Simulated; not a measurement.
**C3H10BNS: molecular dynamics**

The plan is to follow the molecule's vibrations and see whether its bonds hold. The start is relaxed first. Runs: 40 steps of 4 fs under a Nosé-Hoover thermostat at 700 K; 55 steps of 1 fs under a Langevin thermostat at 100 K. SMILES of the start: BC(N)(S)CC.

Method: RKS PBE/STO-3G.

### 1 The structure to begin with

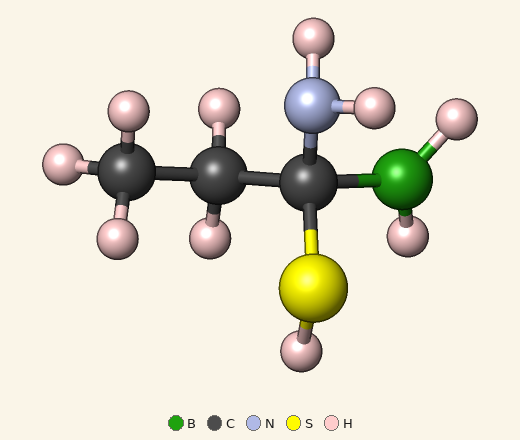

Start, viewed from a chosen angle; boron green, carbon dark grey, nitrogen light blue, sulfur yellow, hydrogen pink.

As a file:

```xyz
16

B     0.7244   -1.2021   -1.4992
C     0.2405   -0.5758   -0.0761
N     1.3898   -0.4173    0.7722
S    -0.8237   -1.7674    0.6926
C    -0.4535    0.7876   -0.2856
C    -0.8598    1.4794    1.0480
H     1.8370   -1.3810   -1.7498
H    -0.1034   -1.3390   -2.3472
H     2.1152    0.2433    0.3742
H     1.8960   -1.3445    0.9305
H    -1.8978   -1.6575   -0.2780
H     0.2450    1.4973   -0.7921
H    -1.4162    0.6985   -0.9093
H    -1.6165    0.8503    1.6201
H     0.0289    1.6279    1.6926
H    -1.3289    2.4776    0.8516
```

### 2 Relaxing the start

input.yaml reads:

```yaml
crystal:
  periodic: [false, false, false]
  atoms:
    - { symbol: B, position_ang: [0.7244, -1.2021, -1.4992] }
    - { symbol: C, position_ang: [0.2405, -0.5758, -0.0761] }
    - { symbol: "N", position_ang: [1.3898, -0.4173, 0.7722] }
    - { symbol: S, position_ang: [-0.8237, -1.7674, 0.6926] }
    - { symbol: C, position_ang: [-0.4535, 0.7876, -0.2856] }
    - { symbol: C, position_ang: [-0.8598, 1.4794, 1.048] }
    - { symbol: H, position_ang: [1.837, -1.381, -1.7498] }
    - { symbol: H, position_ang: [-0.1034, -1.339, -2.3472] }
    - { symbol: H, position_ang: [2.1152, 0.2433, 0.3742] }
    - { symbol: H, position_ang: [1.896, -1.3445, 0.9305] }
    - { symbol: H, position_ang: [-1.8978, -1.6575, -0.278] }
    - { symbol: H, position_ang: [0.245, 1.4973, -0.7921] }
    - { symbol: H, position_ang: [-1.4162, 0.6985, -0.9093] }
    - { symbol: H, position_ang: [-1.6165, 0.8503, 1.6201] }
    - { symbol: H, position_ang: [0.0289, 1.6279, 1.6926] }
    - { symbol: H, position_ang: [-1.3289, 2.4776, 0.8516] }
basis:
  gaussian: { orbitals: STO-3G }
hamiltonian:
  xc: pbe
relax:
  f_tol: 0.02
  max_steps: 40
scf:
  lower_state_search: "off"
output:
  orbitals: {}
```

Command:

```bash
> dft run input.yaml --threads 1 --pin off --max-ram 2048MiB --backend cpu --events-out ev --progress --plain --runs-dir out
```

The log of the run, shortened:

```text
Warning: RAYON_NUM_THREADS=1 ignored (pool sized by the plan → 1); use --threads N
[...]
Functional definition: PBE
[...]
651 factors; integrals over basis functions are off by at most 1.6e-5 eV
[...]
mean field -16074.64524287 eV, -590.7323168897 hartree, gradient 8.5e-6 eV, S^2 0.000000; 0 other end points of the search recorded, 0 dependent functions left out
[...]
reference -16074.64526952 eV, -590.7323178691 hartree; 28, 28 occupied and 16, 16 virtual orbitals, 651 factors
relax step   1: F+E_penalty+E_count = -16074.64524287 eV  Δ(F+E_penalty+E_count) = +0.000e0 eV  max|allowed force component| = 4.308e0 eV/Å  Δτ_max = 0.0000 Å  (15 SCF iters, accepted)
[...]
relax step   4: F+E_penalty+E_count = -16076.31010848 eV  Δ(F+E_penalty+E_count) = -4.773e-1 eV  max|allowed force component| = 1.047e0 eV/Å  Δτ_max = 0.1950 Å  (23 SCF iters, accepted)
[...]
relax step   7: F+E_penalty+E_count = -16076.73746412 eV  Δ(F+E_penalty+E_count) = -4.644e-2 eV  max|allowed force component| = 1.059e0 eV/Å  Δτ_max = 0.1947 Å  (17 SCF iters, accepted)
[...]
relax step  10: F+E_penalty+E_count = -16076.85905777 eV  Δ(F+E_penalty+E_count) = -2.631e-2 eV  max|allowed force component| = 7.452e-1 eV/Å  Δτ_max = 0.1185 Å  (18 SCF iters, accepted)
[...]
relax step  11: F+E_penalty+E_count = -16076.86965919 eV  Δ(F+E_penalty+E_count) = -1.060e-2 eV  max|allowed force component| = 2.834e-1 eV/Å  Δτ_max = 0.0345 Å  (18 SCF iters, accepted)
[...]
relax step  12: F+E_penalty+E_count = -16076.87739917 eV  Δ(F+E_penalty+E_count) = -7.740e-3 eV  max|allowed force component| = 5.941e-1 eV/Å  Δτ_max = 0.1399 Å  (25 SCF iters, accepted)
[...]
654 factors; integrals over basis functions are off by at most 4.1e-5 eV
```

### 3 The output, continued: start relaxed

Output, continued:

```text
mean field -16076.70751768 eV, -590.8081040910 hartree, gradient 1.9e-6 eV, S^2 0.000000; 0 other end points of the search recorded, 0 dependent functions left out
the calculation of the forces begins
reference -16076.70754456 eV, -590.8081050787 hartree; 28, 28 occupied and 16, 16 virtual orbitals, 654 factors
relax step  13: F+E_penalty+E_count = -16076.70751768 eV  Δ(F+E_penalty+E_count) = +1.699e-1 eV  max|allowed force component| = 1.322e0 eV/Å  Δτ_max = 0.1890 Å  (17 SCF iters, rejected (line search))
these checks for a lower state are left out or cut short: stability, starts, cluster_reference, orbital_swaps, neighbouring_geometries, increment
654 factors; integrals over basis functions are off by at most 4.5e-5 eV
mean field -16076.91049484 eV, -590.8155633639 hartree, gradient 2.4e-6 eV, S^2 0.000000; 0 other end points of the search recorded, 0 dependent functions left out
the calculation of the forces begins
reference -16076.91052202 eV, -590.8155643629 hartree; 28, 28 occupied and 16, 16 virtual orbitals, 654 factors
relax step  14: F+E_penalty+E_count = -16076.91049484 eV  Δ(F+E_penalty+E_count) = -3.310e-2 eV  max|allowed force component| = 6.376e-1 eV/Å  Δτ_max = 0.0945 Å  (19 SCF iters, accepted)
these checks for a lower state are left out or cut short: stability, starts, cluster_reference, orbital_swaps, neighbouring_geometries, increment
655 factors; integrals over basis functions are off by at most 2.7e-5 eV
mean field -16076.93664729 eV, -590.8165244489 hartree, gradient 1.7e-6 eV, S^2 0.000000; 0 other end points of the search recorded, 0 dependent functions left out
the calculation of the forces begins
reference -16076.93667449 eV, -590.8165254484 hartree; 28, 28 occupied and 16, 16 virtual orbitals, 655 factors
relax step  15: F+E_penalty+E_count = -16076.93664729 eV  Δ(F+E_penalty+E_count) = -2.615e-2 eV  max|allowed force component| = 8.808e-1 eV/Å  Δτ_max = 0.1000 Å  (19 SCF iters, accepted)
these checks for a lower state are left out or cut short: stability, starts, cluster_reference, orbital_swaps, neighbouring_geometries, increment
655 factors; integrals over basis functions are off by at most 2.7e-5 eV
mean field -16076.94857393 eV, -590.8169627449 hartree, gradient 2.1e-6 eV, S^2 0.000000; 0 other end points of the search recorded, 0 dependent functions left out
the calculation of the forces begins
reference -16076.94860110 eV, -590.8169637431 hartree; 28, 28 occupied and 16, 16 virtual orbitals, 655 factors
relax step  16: F+E_penalty+E_count = -16076.94857393 eV  Δ(F+E_penalty+E_count) = -1.193e-2 eV  max|allowed force component| = 9.164e-1 eV/Å  Δτ_max = 0.0748 Å  (18 SCF iters, accepted)
these checks for a lower state are left out or cut short: stability, starts, cluster_reference, orbital_swaps, neighbouring_geometries, increment
654 factors; integrals over basis functions are off by at most 4.1e-5 eV
mean field evaluation 128: about -16077.1452 eV, gradient 2.2e-3 eV
mean field -16076.96732906 eV, -590.8176519831 hartree, gradient 2.1e-6 eV, S^2 0.000000; 0 other end points of the search recorded, 0 dependent functions left out
the calculation of the forces begins
reference -16076.96735602 eV, -590.8176529740 hartree; 28, 28 occupied and 16, 16 virtual orbitals, 654 factors
relax step  17: F+E_penalty+E_count = -16076.96732906 eV  Δ(F+E_penalty+E_count) = -1.876e-2 eV  max|allowed force component| = 7.883e-1 eV/Å  Δτ_max = 0.2000 Å  (24 SCF iters, accepted)
these checks for a lower state are left out or cut short: stability, starts, cluster_reference, orbital_swaps, neighbouring_geometries, increment
655 factors; integrals over basis functions are off by at most 4.1e-5 eV
mean field -16076.99809436 eV, -590.8187825872 hartree, gradient 2.6e-6 eV, S^2 0.000000; 0 other end points of the search recorded, 0 dependent functions left out
the calculation of the forces begins
reference -16076.99812131 eV, -590.8187835773 hartree; 28, 28 occupied and 16, 16 virtual orbitals, 655 factors
relax step  18: F+E_penalty+E_count = -16076.99809436 eV  Δ(F+E_penalty+E_count) = -3.077e-2 eV  max|allowed force component| = 2.472e-1 eV/Å  Δτ_max = 0.0509 Å  (18 SCF iters, accepted)
these checks for a lower state are left out or cut short: stability, starts, cluster_reference, orbital_swaps, neighbouring_geometries, increment
655 factors; integrals over basis functions are off by at most 3.9e-5 eV
mean field -16077.00346341 eV, -590.8189798960 hartree, gradient 3.1e-6 eV, S^2 0.000000; 0 other end points of the search recorded, 0 dependent functions left out
the calculation of the forces begins
reference -16077.00349027 eV, -590.8189808829 hartree; 28, 28 occupied and 16, 16 virtual orbitals, 655 factors
relax step  19: F+E_penalty+E_count = -16077.00346341 eV  Δ(F+E_penalty+E_count) = -5.369e-3 eV  max|allowed force component| = 1.174e-1 eV/Å  Δτ_max = 0.0801 Å  (18 SCF iters, accepted)
these checks for a lower state are left out or cut short: stability, starts, cluster_reference, orbital_swaps, neighbouring_geometries, increment
655 factors; integrals over basis functions are off by at most 3.9e-5 eV
mean field -16077.00361353 eV, -590.8189854128 hartree, gradient 2.3e-6 eV, S^2 0.000000; 0 other end points of the search recorded, 0 dependent functions left out
the calculation of the forces begins
reference -16077.00364040 eV, -590.8189864001 hartree; 28, 28 occupied and 16, 16 virtual orbitals, 655 factors
relax step  20: F+E_penalty+E_count = -16077.00361353 eV  Δ(F+E_penalty+E_count) = -1.501e-4 eV  max|allowed force component| = 6.506e-2 eV/Å  Δτ_max = 0.0449 Å  (19 SCF iters, accepted)
these checks for a lower state are left out or cut short: stability, starts, cluster_reference, orbital_swaps, neighbouring_geometries, increment
655 factors; integrals over basis functions are off by at most 3.9e-5 eV
mean field evaluation 160: about -16077.0050 eV, gradient 1.3e-6 eV
mean field -16077.00504494 eV, -590.8190380162 hartree, gradient 2.2e-6 eV, S^2 0.000000; 0 other end points of the search recorded, 0 dependent functions left out
the calculation of the forces begins
reference -16077.00507185 eV, -590.8190390049 hartree; 28, 28 occupied and 16, 16 virtual orbitals, 655 factors
relax step  21: F+E_penalty+E_count = -16077.00504494 eV  Δ(F+E_penalty+E_count) = -1.431e-3 eV  max|allowed force component| = 3.232e-2 eV/Å  Δτ_max = 0.0277 Å  (19 SCF iters, accepted)
these checks for a lower state are left out or cut short: stability, starts, cluster_reference, orbital_swaps, neighbouring_geometries, increment
655 factors; integrals over basis functions are off by at most 3.9e-5 eV
mean field -16077.00518427 eV, -590.8190431364 hartree, gradient 3.0e-6 eV, S^2 0.000000; 0 other end points of the search recorded, 0 dependent functions left out
the calculation of the forces begins
reference -16077.00521117 eV, -590.8190441251 hartree; 28, 28 occupied and 16, 16 virtual orbitals, 655 factors
relax step  22: F+E_penalty+E_count = -16077.00518427 eV  Δ(F+E_penalty+E_count) = -1.393e-4 eV  max|allowed force component| = 1.384e-2 eV/Å  Δτ_max = 0.0045 Å  (14 SCF iters, accepted)
Total energy: -16077.00521117 eV, -590.8190441251 hartree
Atom 0 at     0.411701    -1.518751    -1.347552 Å, force     0.006008     0.001221    -0.001911 eV/Å
Atom 1 at     0.534580    -0.325827    -0.317318 Å, force     0.010165     0.004971     0.013844 eV/Å
Atom 2 at     1.697299    -0.154698     0.469051 Å, force    -0.012231     0.000777    -0.004230 eV/Å
Atom 3 at    -0.688332    -1.980081     0.205658 Å, force    -0.005868    -0.000348    -0.010038 eV/Å
Atom 4 at    -0.369005     0.943576    -0.340155 Å, force    -0.001377    -0.000338    -0.000653 eV/Å
Atom 5 at    -0.849737     1.456683     1.052271 Å, force     0.003596     0.001225     0.003145 eV/Å
Atom 6 at     1.344891    -2.232115    -1.403282 Å, force     0.001043     0.001739    -0.001012 eV/Å
Atom 7 at    -0.224844    -1.354514    -2.319329 Å, force    -0.001622    -0.002438     0.001374 eV/Å
Atom 8 at     1.580949     0.269905     1.427227 Å, force    -0.000838     0.003273    -0.000346 eV/Å
Atom 9 at     2.333414    -0.991037     0.491577 Å, force     0.003050    -0.006113    -0.000865 eV/Å
Atom 10 at    -1.841636    -1.390132    -0.246587 Å, force    -0.001974    -0.001981     0.005033 eV/Å
Atom 11 at     0.218072     1.745145    -0.838824 Å, force    -0.000049    -0.000308    -0.002543 eV/Å
Atom 12 at    -1.246904     0.738509    -0.984920 Å, force    -0.000517    -0.002864     0.002131 eV/Å
Atom 13 at    -1.398829     0.663888     1.595206 Å, force     0.000408    -0.000291    -0.001663 eV/Å
Atom 14 at     0.001086     1.784474     1.678507 Å, force    -0.000113     0.001197    -0.001710 eV/Å
Atom 15 at    -1.525705     2.322276     0.922971 Å, force     0.000320     0.000280    -0.000557 eV/Å
Dipole moment:    -0.164873     0.279219     0.688981 e Å
Checks for a lower state left out: stability, starts, cluster_reference, orbital_swaps, neighbouring_geometries, increment
```

It took 70 s on 1 thread of Intel Xeon Platinum 8488C (Sapphire Rapids), shared host; peak memory 0.17 GiB.

The steps of the relaxation:

```tsv
step	energy from step 1 (eV)	largest force component (eV/Å)
1	0.0000	4.3078
2	-0.7467	1.8934
3	-1.1876	1.0456
4	-1.6649	1.0473
5	-1.9194	1.2152
6	-2.0458	0.5679
7	-2.0922	1.0589
8	-2.1494	0.7793
9	-2.1875	0.7651
10	-2.2138	0.7452
11	-2.2244	0.2834
12	-2.2322	0.5941
13x	-2.0623	1.3224
14	-2.2653	0.6376
15	-2.2914	0.8808
16	-2.3033	0.9164
17	-2.3221	0.7883
18	-2.3529	0.2472
19	-2.3582	0.1174
20	-2.3584	0.0651
21	-2.3598	0.0323
22	-2.3599	0.0138
```

Step 1 is the start. 1 step was tried and not accepted (marked x).

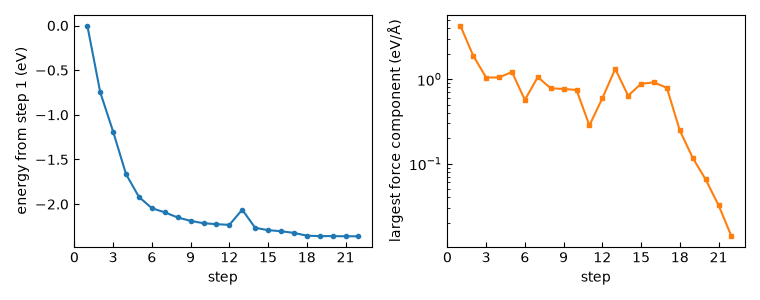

Energy and largest force along the relaxation.

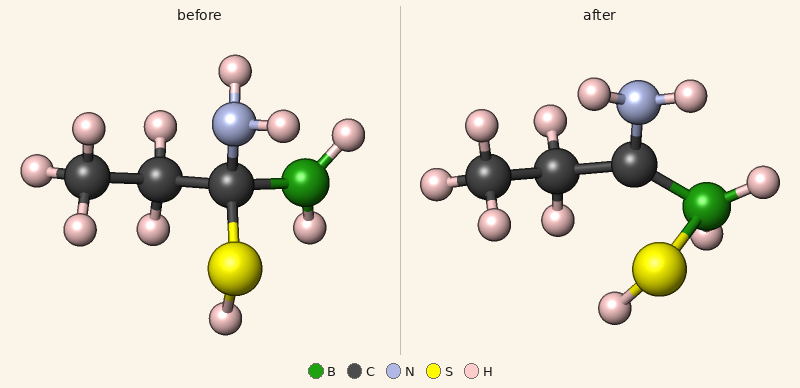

The structure before (left) and after (right), drawn at the same scale.

After: Bond lengths (14 of 16 bonds, heavy atoms first): B1–C2 1.581 Å, C2–N3 1.414 Å, B1–S4 1.958 Å, C2–S4 2.123 Å, C2–C5 1.558 Å, C5–C6 1.560 Å, B1–H7 1.176 Å, B1–H8 1.173 Å, N3–H9 1.054 Å, N3–H10 1.051 Å, S4–H11 1.372 Å, C5–H12 1.112 Å, C5–H13 1.108 Å, C6–H14 1.107 Å. Angles (14 of 30 angles, heavy atoms first): B1–C2–N3 121.2°, B1–C2–S4 61.8°, B1–C2–C5 124.1°, N3–C2–S4 115.5°, N3–C2–C5 112.7°, S4–C2–C5 107.7°, C2–B1–S4 72.8°, B1–S4–C2 45.4°, C2–C5–C6 115.7°, C2–B1–H7 115.3°, C2–B1–H8 118.4°, S4–B1–H7 109.9°, S4–B1–H8 112.7°, C2–N3–H9 117.6°.

Pairs that crossed the distance rule for bonds on the way: came closer B1–S4.

### 4 Run 1

40 steps of 4 fs under a Nosé-Hoover thermostat at 700 K, from the relaxed start.

input.yaml reads:

```yaml
crystal:
  periodic: [false, false, false]
  atoms:
    - { symbol: B, position_ang: [0.411701, -1.518751, -1.347552] }
    - { symbol: C, position_ang: [0.53458, -0.325827, -0.317318] }
    - { symbol: "N", position_ang: [1.697299, -0.154698, 0.469051] }
    - { symbol: S, position_ang: [-0.688332, -1.980081, 0.205658] }
    - { symbol: C, position_ang: [-0.369005, 0.943576, -0.340155] }
    - { symbol: C, position_ang: [-0.849737, 1.456683, 1.052271] }
    - { symbol: H, position_ang: [1.344891, -2.232115, -1.403282] }
    - { symbol: H, position_ang: [-0.224844, -1.354514, -2.319329] }
    - { symbol: H, position_ang: [1.580949, 0.269905, 1.427227] }
    - { symbol: H, position_ang: [2.333414, -0.991037, 0.491577] }
    - { symbol: H, position_ang: [-1.841636, -1.390132, -0.246587] }
    - { symbol: H, position_ang: [0.218072, 1.745145, -0.838824] }
    - { symbol: H, position_ang: [-1.246904, 0.738509, -0.98492] }
    - { symbol: H, position_ang: [-1.398829, 0.663888, 1.595206] }
    - { symbol: H, position_ang: [0.001086, 1.784474, 1.678507] }
    - { symbol: H, position_ang: [-1.525705, 2.322276, 0.922971] }
basis:
  gaussian: { orbitals: STO-3G }
hamiltonian:
  xc: pbe
md:
  timestep: 4.0
  n_steps: 40
  ensemble: nvt_nose_hoover
  temperature: 700.0
  initial_velocities: maxwell_boltzmann
  seed: 45133
  nose_hoover: { tau: 300.0, chain_length: 5 }
scf:
  lower_state_search: "off"
```

Command:

```bash
> dft run input.yaml --threads 1 --pin off --max-ram 2048MiB --backend cpu --events-out ev --progress --plain --runs-dir out
```

The log of the run, shortened:

```text
Warning: RAYON_NUM_THREADS=1 ignored (pool sized by the plan → 1); use --threads N
[...]
Functional definition: PBE
[...]
651 factors; integrals over basis functions are off by at most 1.9e-5 eV
[...]
mean field -16077.00516892 eV, -590.8190425722 hartree, gradient 9.0e-6 eV, S^2 0.000000; 0 other end points of the search recorded, 0 dependent functions left out
[...]
reference -16077.00519570 eV, -590.8190435566 hartree; 28, 28 occupied and 16, 16 virtual orbitals, 651 factors
md step     0: t =     0.00 fs  T =   700.0 K  F+E_penalty+E_count = -16077.00516892 eV  E_kin = 1.266748 eV  conserved = -16075.73842093 eV  (14 SCF iters)
[...]
md step    10: t =    40.00 fs  T = 613122.2 K  F+E_penalty+E_count = -16007.61244759 eV  E_kin = 1109.530425 eV  conserved = -6856.62976690 eV  (1261 SCF iters)
[...]
Atom 7 at     2.752626     3.682419   -38.344290 Å, force    -0.000003     0.000002     0.000009 eV/Å
Atom 8 at   -94.283467    62.554345    80.408440 Å, force     0.000000    -0.000000    -0.000000 eV/Å
Atom 9 at    55.149901    71.855147   113.298491 Å, force     0.000000    -0.000000    -0.000000 eV/Å
Atom 10 at   -10.794063  -118.550811   157.106165 Å, force    -0.000000     0.000000     0.000000 eV/Å
Atom 11 at    16.405637    17.758237   -10.926427 Å, force    -0.000003    -0.000000    -0.000006 eV/Å
Atom 12 at    -1.792628     5.983850    -8.355058 Å, force    -0.000104     0.000113    -0.000520 eV/Å
Atom 13 at    -8.711487    -6.730373     5.707877 Å, force     0.000018     0.000012    -0.000007 eV/Å
Atom 14 at    27.371401     7.831573    21.388194 Å, force     0.000001     0.000000     0.000000 eV/Å
Atom 15 at    -6.244893    49.474957    23.662460 Å, force     0.000000     0.000001    -0.000000 eV/Å
Dipole moment:    -0.317841     0.656152    -2.667912 e Å
Checks for a lower state left out: stability, starts, cluster_reference, orbital_swaps, neighbouring_geometries, increment
```

Wall time 10 min (1 thread of Intel Xeon Platinum 8488C (Sapphire Rapids), shared host); peak memory 0.22 GiB.

### 5 The trajectory

One step in 3; energies are changes from step 0:

```tsv
time (fs)	T (K)	potential energy change (meV/atom)	conserved energy change (meV/atom)
0.0	700	0.0	0.00
12.0	95271	2581.6	13379.22
24.0	1983375	6816.5	312462.30
36.0	936234	4533.1	576324.60
48.0	695907	5401.4	630058.50
60.0	553511	4656.6	760972.82
72.0	216260	4608.4	760976.07
84.0	109999	4662.9	760974.88
96.0	65631	4607.2	760971.33
108.0	42716	4616.5	760973.80
120.0	29803	4603.0	760967.47
132.0	21709	4617.6	760971.34
144.0	16640	4592.1	760969.14
156.0	12931	4599.5	760969.02
160.0	11928	4605.7	760969.93
```

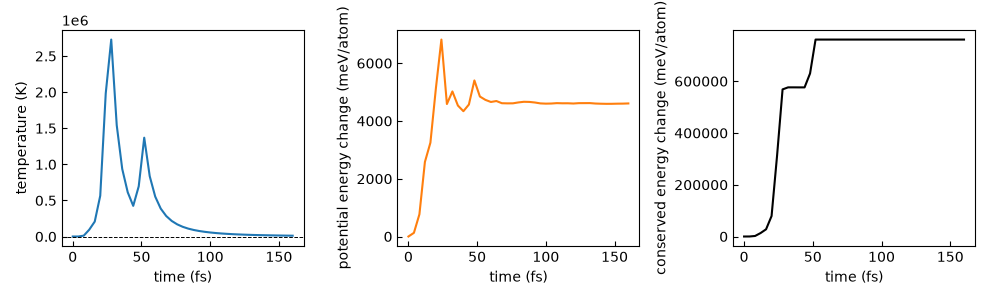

Traces against time; each panel has its own scale. The dashed line is the set temperature.

Bonds that form or break, judged by distance (formed within 1.15 times the sum of covalent radii and held on average over 12 fs, broken when stretched by half; pairs already stretched at the start don't count as bonds):

```tsv
time (fs)	bond	event
12.0	B1–H7	breaks
12.0	N3–H10	breaks
12.0	C6–H14	breaks
12.0	C6–H15	breaks
16.0	B1–H8	breaks
16.0	C5–H13	breaks
16.0	C6–H16	breaks
20.0	C5–H12	breaks
24.0	C2–N3	breaks
24.0	N3–H9	breaks
24.0	C5–C6	breaks
28.0	S4–H11	breaks
52.0	B1–C5	forms
64.0	B1–C2	breaks
```

On run 1: The run blows up, reaching 2728617 K, so it describes no real motion.

### 6 Run 2

55 steps of 1 fs under a Langevin thermostat at 100 K, from the relaxed start.

Edit input.yaml of step 4 so:

```diff
@@ -24,9 +24,9 @@
 md:
-  timestep: 4.0
-  n_steps: 40
-  ensemble: nvt_nose_hoover
-  temperature: 700.0
+  timestep: 1.0
+  n_steps: 55
+  ensemble: nvt_langevin
+  temperature: 100.0
   initial_velocities: maxwell_boltzmann
-  seed: 45133
-  nose_hoover: { tau: 300.0, chain_length: 5 }
+  seed: 453495
+  friction: 0.05
 scf:
```

Command:

```bash
> dft run input.yaml --threads 1 --pin off --max-ram 2048MiB --backend cpu --events-out ev --progress --plain --runs-dir out
```

The log of the run, shortened:

```text
Warning: RAYON_NUM_THREADS=1 ignored (pool sized by the plan → 1); use --threads N
[...]
Functional definition: PBE
[...]
651 factors; integrals over basis functions are off by at most 1.9e-5 eV
[...]
mean field -16077.00516892 eV, -590.8190425722 hartree, gradient 9.0e-6 eV, S^2 0.000000; 0 other end points of the search recorded, 0 dependent functions left out
[...]
reference -16077.00519570 eV, -590.8190435566 hartree; 28, 28 occupied and 16, 16 virtual orbitals, 651 factors
md step     0: t =     0.00 fs  T =    93.7 K  F+E_penalty+E_count = -16077.00516892 eV  E_kin = 0.193890 eV  (14 SCF iters)
[...]
md step    14: t =    14.00 fs  T =    96.2 K  F+E_penalty+E_count = -16076.88207250 eV  E_kin = 0.198990 eV  (19 SCF iters)
[...]
md step    28: t =    28.00 fs  T =    67.5 K  F+E_penalty+E_count = -16076.82565005 eV  E_kin = 0.139505 eV  (19 SCF iters)
[...]
Atom 7 at    -0.205372    -1.366726    -2.193809 Å, force    -0.272235     0.047952    -0.472569 eV/Å
Atom 8 at     1.616439     0.385963     1.476079 Å, force     0.048062    -0.099160    -0.423698 eV/Å
Atom 9 at     2.454392    -0.793964     0.490763 Å, force    -0.441134     0.245186    -0.022638 eV/Å
Atom 10 at    -1.687229    -1.343437    -0.154628 Å, force    -0.397854    -0.041216     0.095240 eV/Å
Atom 11 at     0.332194     1.734079    -0.770689 Å, force    -0.190727     0.774039    -0.082649 eV/Å
Atom 12 at    -1.189136     0.762005    -1.007994 Å, force     0.192603     0.310976    -0.108733 eV/Å
Atom 13 at    -1.496625     0.611474     1.547699 Å, force    -0.187018    -0.134714    -0.256583 eV/Å
Atom 14 at    -0.115305     1.691962     1.758518 Å, force    -0.449156     0.409700    -0.209652 eV/Å
Atom 15 at    -1.656414     2.301875     0.904269 Å, force     0.691565    -0.508947     0.422738 eV/Å
Dipole moment:    -0.143601     0.271401     0.693366 e Å
Checks for a lower state left out: stability, starts, cluster_reference, orbital_swaps, neighbouring_geometries, increment
```

Run time: 2.4 min. Hardware: 1 thread of Intel Xeon Platinum 8488C (Sapphire Rapids), shared host; peak memory 0.22 GiB.

(Part 1 of 2 ends here.)
